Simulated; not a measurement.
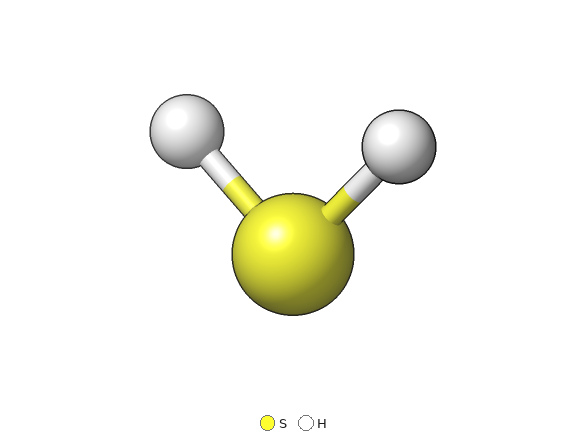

The geometry was computed by an optimisation with PBE0-D4/def2-TZVP. Level of theory: RHF-CCSD(T), frozen core/def2-TZVPP.

Question: Estimate the T1 diagnostic.

Answer: 0.009.

Run time: the CCSD(T)/def2-TZVPP run behind this (3 atoms in its input) took 0.81 s on 4 threads of virtual AMD Turin. The host was shared with other jobs. The program was a development build.
